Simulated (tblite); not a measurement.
**Run report: C$_{4}$H$_{12}$NPSi$_{2}$, geometry relaxation (part 1 of 2)**

- system: C$_{4}$H$_{12}$NPSi$_{2}$
- method: GFN2-xTB geometry optimisation, gas phase (tblite 0.8.0)

It belongs to a series of runs on one base structure; here: constitutional isomer.

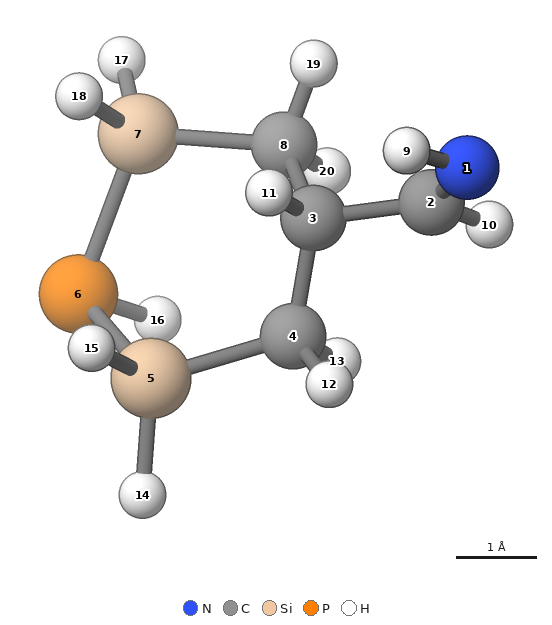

Fig. 1: The starting structure (ball-and-stick view, seen at a tilt; atoms are numbered from 1 in the order of the input).

The input
```
{"job": {"kind": "relax", "xc": "GFN2-xTB", "basis": "xTB"}, "charge": 0, "multiplicity": 1}
N     -3.334700    -0.030600     0.392200
C     -2.161300    -0.001900     0.889000
C     -0.890200    -0.012100     0.057900
C     -0.101300    -1.273200     0.385400
Si     1.377400    -1.633800    -0.684000
P      2.827000     0.020200    -0.468900
Si     1.345400     1.637300    -0.753600
C     -0.121000     1.296000     0.352200
H     -3.311900    -0.049100    -0.630700
H     -2.041700     0.013300     2.000300
H     -1.202300    -0.032300    -1.003900
H     -0.774700    -2.150300     0.325000
H      0.218800    -1.244100     1.452200
H      2.035600    -2.895400    -0.275600
H      0.957200    -1.711900    -2.108400
H      2.889500     0.047900     0.957500
H      1.972200     2.927400    -0.373800
H      0.924100     1.657600    -2.170900
H     -0.816000     2.143700     0.252500
H      0.202700     1.301900     1.402800
```

The first line tells a small driver script what to run in tblite; the rest is the geometry in Å.

Hardware: 1 CPU thread, shared host.

Run as:
```bash
OMP_NUM_THREADS=1 python <driver script> task.json out
```

Log
```
step      E/eV     max force
  0    -640.61602    1.523
  1    -640.71504    1.295
  2    -640.74961    0.736
  3    -640.76655    0.393
  4    -640.78603    0.293
  5    -640.79438    0.238
  6    -640.80193    0.221
  7    -640.80632    0.172
  8    -640.81014    0.130
  9    -640.81245    0.121
 10    -640.81409    0.117
 11    -640.81560    0.111
 12    -640.81721    0.118
 13    -640.81846    0.096
 14    -640.81922    0.061
 15    -640.81976    0.063
 16    -640.82031    0.068
 17    -640.82085    0.079
 18    -640.82134    0.057
 19    -640.82181    0.051
 20    -640.82231    0.055
 21    -640.82286    0.063
 22    -640.82338    0.049
 23    -640.82385    0.054
 24    -640.82425    0.052
 25    -640.82461    0.051
 26    -640.82490    0.038
 27    -640.82515    0.033
 28    -640.82539    0.045
 29    -640.82566    0.054
 30    -640.82600    0.057
 31    -640.82645    0.051
 32    -640.82703    0.062
 33    -640.82765    0.074
 34    -640.82818    0.067
 35    -640.82856    0.051
 36    -640.82887    0.041
 37    -640.82922    0.047
 38    -640.82963    0.062
 39    -640.83010    0.064
 40    -640.83059    0.055
 41    -640.83102    0.053
 42    -640.83136    0.047
 43    -640.83162    0.034
 44    -640.83184    0.029
 45    -640.83206    0.032
 46    -640.83230    0.044
 47    -640.83257    0.058
 48    -640.83285    0.052
 49    -640.83308    0.031
 50    -640.83323    0.031
 51    -640.83339    0.042
 52    -640.83361    0.048
 53    -640.83381    0.039
 54    -640.83394    0.019
 55    -640.83398    0.014
 56    -640.83401    0.012
 57    -640.83405    0.018
 58    -640.83412    0.024
 59    -640.83421    0.026
 60    -640.83431    0.026
 61    -640.83440    0.024
 62    -640.83449    0.019
 63    -640.83457    0.020
 64    -640.83465    0.020
 65    -640.83469    0.011
 66    -640.83471    0.010
 67    -640.83472    0.012
 68    -640.83476    0.016
 69    -640.83481    0.023
 70    -640.83488    0.022
 71    -640.83493    0.013
 72    -640.83495    0.010
```

Trajectory as extended XYZ (Å, eV, eV/Å), 24 of the 73 frames kept, from step=0 to step=72
```
20
Properties=species:S:1:pos:R:3:forces:R:3 step=0 energy=-640.61602
N    -3.3347   -0.0306    0.3922    1.3100   0.0680   0.7740
C    -2.1613   -0.0019    0.8890   -0.8460  -0.1200  -0.2800
C    -0.8902   -0.0121    0.0579   -0.2840   0.4150   0.2940
C    -0.1013   -1.2732    0.3854   -0.7430  -0.5450   1.1810
Si    1.3774   -1.6338   -0.6840    0.6730  -0.5440  -0.7810
P     2.8270    0.0202   -0.4689    0.9190   0.0310   0.5120
Si    1.3454    1.6373   -0.7536    0.5850   0.5490  -0.5030
C    -0.1210    1.2960    0.3522   -0.8580   0.0080   0.4860
H    -3.3119   -0.0491   -0.6307   -0.1880  -0.0030   0.1030
H    -2.0417    0.0133    2.0003   -0.2150   0.0070  -1.0110
H    -1.2023   -0.0323   -1.0039    0.2280   0.0380   0.2270
H    -0.7747   -2.1503    0.3250    0.0600   0.4020   0.0260
H     0.2188   -1.2441    1.4522   -0.1790   0.0990  -0.5120
H     2.0356   -2.8954   -0.2756   -0.1650   0.2210  -0.0570
H     0.9572   -1.7119   -2.1084    0.1100   0.0140   0.3110
H     2.8895    0.0479    0.9575   -0.2110  -0.0100  -0.7910
H     1.9722    2.9274   -0.3738   -0.1550  -0.2620  -0.0920
H     0.9241    1.6576   -2.1709    0.0750  -0.0020   0.2060
H    -0.8160    2.1437    0.2525   -0.0110  -0.2620   0.0740
H     0.2027    1.3019    1.4028   -0.1010  -0.1030  -0.1670
20
Properties=species:S:1:pos:R:3:forces:R:3 step=3 energy=-640.76655
N    -3.3208   -0.0294    0.4043   -0.0110  -0.0010   0.1270
C    -2.1609   -0.0050    0.8830   -0.1440  -0.0110  -0.2190
C    -0.8984   -0.0046    0.0713    0.1490  -0.0750  -0.0420
C    -0.1169   -1.2836    0.4088    0.1320   0.0220  -0.1420
Si    1.3953   -1.6458   -0.7027    0.0330   0.1810   0.1310
P     2.8648    0.0215   -0.4566    0.3070   0.0070  -0.2450
Si    1.3620    1.6498   -0.7647    0.0400  -0.1800   0.1100
C    -0.1397    1.2960    0.3620    0.1270   0.0430  -0.0620
H    -3.3214   -0.0488   -0.6192   -0.1800   0.0050   0.0910
H    -2.0509    0.0136    1.9645   -0.0600   0.0070  -0.0780
H    -1.1913   -0.0304   -0.9928    0.1480   0.0260   0.1270
H    -0.7819   -2.1419    0.3276   -0.2080   0.0100   0.0660
H     0.2138   -1.2399    1.4451   -0.0240   0.0320   0.1360
H     2.0310   -2.8906   -0.2773    0.0000  -0.0640   0.0040
H     0.9613   -1.7116   -2.0996    0.0340  -0.0010  -0.0270
H     2.8790    0.0475    0.9285   -0.1570  -0.0020  -0.0960
H     1.9678    2.9212   -0.3769    0.0070   0.0680  -0.0070
H     0.9274    1.6577   -2.1648    0.0450   0.0010   0.0070
H    -0.8233    2.1379    0.2563   -0.1800  -0.0200   0.0640
H     0.1981    1.2973    1.4002   -0.0600  -0.0480   0.0560
20
Properties=species:S:1:pos:R:3:forces:R:3 step=6 energy=-640.80193
N    -3.3299   -0.0293    0.4146   -0.0260  -0.0020  -0.0740
C    -2.1622   -0.0072    0.8655    0.0220   0.0100   0.1060
C    -0.8855   -0.0073    0.0733   -0.0420   0.0320  -0.0620
C    -0.1107   -1.2872    0.4096   -0.0160   0.0180   0.0990
Si    1.4099   -1.6312   -0.6968    0.0410  -0.0190  -0.0050
P     2.9132    0.0226   -0.4824   -0.0890  -0.0080  -0.0580
Si    1.3765    1.6355   -0.7576    0.0360   0.0210   0.0020
C    -0.1357    1.2998    0.3629   -0.0140  -0.0420   0.0680
H    -3.3528   -0.0484   -0.6053   -0.2110  -0.0050  -0.0650
H    -2.0603    0.0146    1.9442    0.0440   0.0010   0.1090
H    -1.1683   -0.0271   -0.9834    0.0720  -0.0120  -0.1970
H    -0.8049   -2.1325    0.3368    0.0830   0.0970   0.0170
H     0.2077   -1.2354    1.4547   -0.0190  -0.0280  -0.0050
H     2.0280   -2.8942   -0.2781   -0.0170   0.0370  -0.0070
H     0.9685   -1.7110   -2.0970    0.0510   0.0190   0.0560
H     2.8561    0.0471    0.9037   -0.0020   0.0000  -0.0840
H     1.9660    2.9247   -0.3796   -0.0120  -0.0340  -0.0110
H     0.9354    1.6574   -2.1595    0.0500  -0.0150   0.0530
H    -0.8445    2.1293    0.2656    0.0610  -0.0900   0.0090
H     0.1887    1.2905    1.4057   -0.0110   0.0200   0.0490
20
Properties=species:S:1:pos:R:3:forces:R:3 step=9 energy=-640.81245
N    -3.3343   -0.0294    0.4137    0.0250   0.0020   0.0550
C    -2.1645   -0.0068    0.8646   -0.0490   0.0040  -0.1110
C    -0.8844   -0.0064    0.0673   -0.0330  -0.0180   0.0130
C    -0.1080   -1.2836    0.4159    0.0120   0.0710  -0.0500
Si    1.4164   -1.6270   -0.6928   -0.0770  -0.0410   0.0200
P     2.9198    0.0221   -0.4991   -0.0620   0.0000   0.0290
Si    1.3829    1.6318   -0.7528   -0.0680   0.0420   0.0240
C    -0.1331    1.2958    0.3689    0.0230  -0.0370  -0.0030
H    -3.3876   -0.0487   -0.6067   -0.0540  -0.0010   0.0430
H    -2.0588    0.0150    1.9483    0.0130  -0.0030  -0.0860
H    -1.1513   -0.0273   -0.9994    0.0460  -0.0060   0.0310
H    -0.8049   -2.1209    0.3418    0.0370  -0.0490  -0.0130
H     0.2041   -1.2362    1.4606    0.0100   0.0230   0.0500
H     2.0260   -2.8924   -0.2786    0.0180   0.0000   0.0180
H     0.9768   -1.7085   -2.0906    0.0210   0.0120   0.0080
H     2.8486    0.0470    0.8857    0.0600   0.0000  -0.0620
H     1.9648    2.9233   -0.3813    0.0190   0.0000   0.0150
H     0.9440    1.6554   -2.1524    0.0180  -0.0120   0.0010
H    -0.8457    2.1179    0.2698    0.0440   0.0300  -0.0140
H     0.1840    1.2897    1.4141   -0.0010  -0.0170   0.0310
20
Properties=species:S:1:pos:R:3:forces:R:3 step=13 energy=-640.81846
N    -3.3433   -0.0291    0.4189   -0.0600   0.0020  -0.0210
C    -2.1684   -0.0060    0.8506    0.0150  -0.0070   0.0320
C    -0.8858   -0.0067    0.0633    0.0290   0.0090  -0.0210
C    -0.1071   -1.2768    0.4196   -0.0180  -0.0790   0.0510
Si    1.4096   -1.6312   -0.6868    0.0510   0.0080  -0.0130
P     2.9085    0.0216   -0.5102    0.0040   0.0000  -0.0500
Si    1.3767    1.6362   -0.7461    0.0430  -0.0080  -0.0150
C    -0.1312    1.2904    0.3755   -0.0300   0.0490   0.0130
H    -3.4207   -0.0492   -0.5989   -0.0280   0.0000  -0.0020
H    -2.0542    0.0148    1.9323    0.0130   0.0030  -0.0060
H    -1.1333   -0.0284   -1.0056   -0.0110   0.0050  -0.0260
H    -0.7947   -2.1219    0.3425   -0.0090  -0.0280   0.0160
H     0.2023   -1.2303    1.4678   -0.0130   0.0360  -0.0270
H     2.0284   -2.8918   -0.2742    0.0050  -0.0070   0.0250
H     0.9850   -1.7050   -2.0873   -0.0180  -0.0110  -0.0230
H     2.8586    0.0469    0.8692    0.0580   0.0000   0.0440
H     1.9683    2.9234   -0.3782    0.0080   0.0100   0.0250
H     0.9519    1.6521   -2.1489   -0.0180   0.0080  -0.0110
H    -0.8361    2.1174    0.2702   -0.0120   0.0420   0.0200
H     0.1805    1.2842    1.4234   -0.0100  -0.0310  -0.0110
20
Properties=species:S:1:pos:R:3:forces:R:3 step=16 energy=-640.82031
N    -3.3494   -0.0287    0.4206    0.0500   0.0000   0.0010
C    -2.1709   -0.0066    0.8454   -0.0160   0.0000  -0.0130
C    -0.8844   -0.0069    0.0605   -0.0400  -0.0100  -0.0130
C    -0.1080   -1.2808    0.4229    0.0030   0.0420  -0.0540
Si    1.4116   -1.6322   -0.6860   -0.0120  -0.0140  -0.0050
P     2.9075    0.0215   -0.5176    0.0380   0.0020   0.0380
Si    1.3784    1.6375   -0.7451   -0.0100   0.0140   0.0020
C    -0.1328    1.2930    0.3776    0.0050  -0.0220  -0.0300
H    -3.4355   -0.0493   -0.5960   -0.0170   0.0000  -0.0180
H    -2.0515    0.0152    1.9255    0.0030   0.0020   0.0350
H    -1.1279   -0.0282   -1.0093   -0.0090   0.0000  -0.0230
H    -0.7938   -2.1270    0.3453   -0.0140  -0.0090   0.0310
H     0.2005   -1.2238    1.4692   -0.0040   0.0010   0.0100
H     2.0301   -2.8926   -0.2694    0.0040   0.0050   0.0150
H     0.9857   -1.7053   -2.0884   -0.0090  -0.0160   0.0150
H     2.8697    0.0468    0.8661    0.0560  -0.0010  -0.0360
H     1.9707    2.9246   -0.3740    0.0020  -0.0070   0.0150
H     0.9523    1.6522   -2.1489   -0.0120   0.0160   0.0100
H    -0.8353    2.1229    0.2733   -0.0110   0.0030   0.0280
H     0.1778    1.2784    1.4254   -0.0060  -0.0030  -0.0090
20
Properties=species:S:1:pos:R:3:forces:R:3 step=19 energy=-640.82181
N    -3.3515   -0.0284    0.4202   -0.0190  -0.0020   0.0080
C    -2.1725   -0.0071    0.8423    0.0120   0.0050  -0.0100
C    -0.8877   -0.0075    0.0549    0.0070   0.0080  -0.0090
C    -0.1095   -1.2807    0.4209   -0.0060   0.0220  -0.0010
Si    1.4126   -1.6346   -0.6859   -0.0120   0.0180   0.0260
P     2.9103    0.0217   -0.5206    0.0010  -0.0010  -0.0300
Si    1.3791    1.6398   -0.7441   -0.0130  -0.0190   0.0220
C    -0.1350    1.2931    0.3759   -0.0040  -0.0220  -0.0040
H    -3.4494   -0.0494   -0.5960    0.0310   0.0010   0.0210
H    -2.0485    0.0157    1.9241   -0.0170  -0.0020  -0.0390
H    -1.1264   -0.0281   -1.0167   -0.0260  -0.0030   0.0130
H    -0.7936   -2.1316    0.3523    0.0120   0.0490   0.0080
H     0.1979   -1.2177    1.4688   -0.0020   0.0010  -0.0360
H     2.0322   -2.8926   -0.2625   -0.0010   0.0090   0.0060
H     0.9843   -1.7086   -2.0876    0.0010  -0.0180   0.0180
H     2.8896    0.0466    0.8614    0.0320  -0.0010   0.0020
H     1.9732    2.9247   -0.3675   -0.0020  -0.0090   0.0090
H     0.9502    1.6551   -2.1475   -0.0010   0.0190   0.0170
H    -0.8352    2.1277    0.2801    0.0040  -0.0480   0.0040
H     0.1747    1.2725    1.4245    0.0020  -0.0060  -0.0240
20
Properties=species:S:1:pos:R:3:forces:R:3 step=22 energy=-640.82338
N    -3.3553   -0.0284    0.4218   -0.0360   0.0000  -0.0070
C    -2.1740   -0.0067    0.8363   -0.0100   0.0000   0.0170
C    -0.8913   -0.0074    0.0476    0.0070   0.0040   0.0010
C    -0.1116   -1.2761    0.4173    0.0030  -0.0290   0.0360
Si    1.4122   -1.6343   -0.6818    0.0310   0.0140  -0.0010
P     2.9142    0.0216   -0.5283   -0.0300  -0.0030  -0.0380
Si    1.3784    1.6395   -0.7395    0.0310  -0.0120  -0.0060
C    -0.1373    1.2890    0.3731    0.0010   0.0180   0.0220
H    -3.4602   -0.0493   -0.5931    0.0270   0.0000  -0.0060
H    -2.0480    0.0159    1.9171    0.0020  -0.0010  -0.0060
H    -1.1291   -0.0284   -1.0234   -0.0280   0.0000  -0.0080
H    -0.7927   -2.1286    0.3610   -0.0200   0.0120  -0.0390
H     0.1953   -1.2104    1.4640    0.0210   0.0330   0.0120
H     2.0341   -2.8904   -0.2539   -0.0100   0.0190   0.0070
H     0.9833   -1.7155   -2.0829    0.0060  -0.0160   0.0140
H     2.9171    0.0462    0.8543    0.0110   0.0000  -0.0080
H     1.9752    2.9226   -0.3587   -0.0110  -0.0180   0.0100
H     0.9480    1.6618   -2.1423    0.0050   0.0160   0.0140
H    -0.8356    2.1248    0.2880   -0.0200  -0.0100  -0.0350
H     0.1719    1.2645    1.4205    0.0200  -0.0280   0.0220
20
Properties=species:S:1:pos:R:3:forces:R:3 step=25 energy=-640.82461
N    -3.3605   -0.0284    0.4225    0.0350   0.0020  -0.0130
C    -2.1772   -0.0063    0.8329   -0.0140  -0.0040   0.0020
C    -0.8939   -0.0071    0.0428   -0.0200  -0.0100   0.0190
C    -0.1127   -1.2743    0.4174   -0.0010   0.0180  -0.0130
Si    1.4144   -1.6323   -0.6784   -0.0250  -0.0140  -0.0010
P     2.9153    0.0213   -0.5382    0.0230   0.0010   0.0060
Si    1.3806    1.6377   -0.7363   -0.0220   0.0130   0.0030
C    -0.1385    1.2872    0.3729    0.0010  -0.0100   0.0000
H    -3.4636   -0.0492   -0.5922    0.0000  -0.0010  -0.0280
H    -2.0479    0.0159    1.9120    0.0030   0.0010   0.0380
H    -1.1351   -0.0286   -1.0282    0.0050   0.0020   0.0160
H    -0.7952   -2.1246    0.3623   -0.0090  -0.0210  -0.0240
H     0.1962   -1.2007    1.4624    0.0050   0.0140   0.0290
H     2.0343   -2.8863   -0.2462    0.0050   0.0000   0.0180
H     0.9834   -1.7233   -2.0773    0.0060  -0.0110  -0.0040
H     2.9391    0.0458    0.8465   -0.0010   0.0000  -0.0510
H     1.9755    2.9188   -0.3505    0.0040   0.0010   0.0190
H     0.9470    1.6695   -2.1367    0.0060   0.0110  -0.0100
H    -0.8389    2.1209    0.2892    0.0010   0.0160  -0.0200
H     0.1724    1.2550    1.4200   -0.0010  -0.0080   0.0140
20
Properties=species:S:1:pos:R:3:forces:R:3 step=28 energy=-640.82539
N    -3.3617   -0.0282    0.4202   -0.0080   0.0000  -0.0100
C    -2.1796   -0.0066    0.8328    0.0160   0.0000   0.0140
C    -0.8973   -0.0076    0.0421    0.0140   0.0060   0.0110
C    -0.1141   -1.2724    0.4179   -0.0060  -0.0070   0.0090
Si    1.4133   -1.6326   -0.6763    0.0010   0.0020   0.0040
P     2.9167    0.0211   -0.5459   -0.0040   0.0000  -0.0450
Si    1.3796    1.6380   -0.7340   -0.0020  -0.0030   0.0010
C    -0.1399    1.2854    0.3737   -0.0070  -0.0010  -0.0010
H    -3.4650   -0.0493   -0.5952    0.0150   0.0000   0.0000
H    -2.0477    0.0160    1.9129   -0.0230  -0.0010  -0.0060
H    -1.1388   -0.0286   -1.0291    0.0090   0.0010   0.0240
H    -0.7965   -2.1243    0.3598    0.0240   0.0060   0.0150
H     0.1968   -1.1928    1.4637   -0.0300  -0.0220  -0.0220
H     2.0351   -2.8836   -0.2383    0.0040  -0.0040   0.0190
H     0.9843   -1.7300   -2.0748    0.0020  -0.0100  -0.0140
H     2.9538    0.0455    0.8360   -0.0060   0.0010  -0.0050
H     1.9762    2.9163   -0.3422    0.0030   0.0040   0.0190
H     0.9471    1.6761   -2.1346    0.0040   0.0100  -0.0100
H    -0.8397    2.1203    0.2871    0.0220   0.0000   0.0120
H     0.1724    1.2480    1.4211   -0.0260   0.0190  -0.0140
20
Properties=species:S:1:pos:R:3:forces:R:3 step=31 energy=-640.82645
N    -3.3625   -0.0280    0.4159   -0.0230  -0.0030   0.0160
C    -2.1820   -0.0071    0.8338   -0.0150   0.0060  -0.0100
C    -0.9002   -0.0077    0.0439    0.0090   0.0040  -0.0150
C    -0.1163   -1.2701    0.4184    0.0240  -0.0230  -0.0010
Si    1.4119   -1.6333   -0.6733    0.0400  -0.0040  -0.0240
P     2.9190    0.0208   -0.5647   -0.0490  -0.0020  -0.0130
Si    1.3780    1.6385   -0.7310    0.0390   0.0050  -0.0230
C    -0.1422    1.2826    0.3739    0.0240   0.0280   0.0010
H    -3.4639   -0.0493   -0.5998    0.0300   0.0020   0.0140
H    -2.0526    0.0160    1.9144   -0.0300  -0.0030  -0.0150
H    -1.1418   -0.0284   -1.0255   -0.0090  -0.0030  -0.0310
H    -0.7948   -2.1237    0.3592   -0.0020  -0.0130   0.0210
H     0.1917   -1.1867    1.4634   -0.0070  -0.0410   0.0190
H     2.0368   -2.8802   -0.2232   -0.0100   0.0170   0.0090
H     0.9861   -1.7418   -2.0734    0.0010  -0.0120   0.0140
H     2.9720    0.0452    0.8175    0.0000   0.0010  -0.0180
H     1.9774    2.9133   -0.3265   -0.0110  -0.0180   0.0090
H     0.9485    1.6877   -2.1334    0.0030   0.0130   0.0130
H    -0.8373    2.1202    0.2865   -0.0090   0.0130   0.0130
H     0.1669    1.2428    1.4210   -0.0020   0.0340   0.0220
20
Properties=species:S:1:pos:R:3:forces:R:3 step=34 energy=-640.82818
N    -3.3666   -0.0281    0.4107    0.0250  -0.0020   0.0070
C    -2.1877   -0.0070    0.8340   -0.0110   0.0030  -0.0300
C    -0.9032   -0.0075    0.0454   -0.0090  -0.0050  -0.0140
C    -0.1166   -1.2694    0.4192   -0.0020   0.0070  -0.0080
Si    1.4141   -1.6353   -0.6713   -0.0260  -0.0150   0.0040
P     2.9163    0.0201   -0.5992    0.0100   0.0000   0.0340
Si    1.3799    1.6401   -0.7289   -0.0210   0.0150   0.0080
C    -0.1426    1.2819    0.3748    0.0020   0.0090   0.0070
H    -3.4570   -0.0491   -0.6058   -0.0030   0.0010  -0.0030
H    -2.0664    0.0155    1.9148   -0.0010  -0.0010   0.0000
H    -1.1472   -0.0284   -1.0236    0.0030  -0.0010  -0.0350
H    -0.7920   -2.1249    0.3613   -0.0240  -0.0240  -0.0040
H     0.1822   -1.1847    1.4660    0.0420  -0.0390   0.0340
H     2.0384   -2.8722   -0.1959    0.0050   0.0040   0.0010
H     0.9896   -1.7639   -2.0697   -0.0070  -0.0190   0.0120
H     3.0008    0.0449    0.7820    0.0060   0.0000  -0.0340
H     1.9781    2.9058   -0.2982    0.0060  -0.0020   0.0010
H     0.9516    1.7098   -2.1301   -0.0070   0.0200   0.0050
H    -0.8343    2.1221    0.2872   -0.0260   0.0150  -0.0050
H     0.1574    1.2411    1.4243    0.0380   0.0360   0.0200
```

Run time: the GFN2-xTB geometry optimisation behind this (20 atoms in its input) took 1.2 s of wall time on one thread of Arm Neoverse N1, with a peak memory of 0.18 GiB. The machine was shared with other jobs.
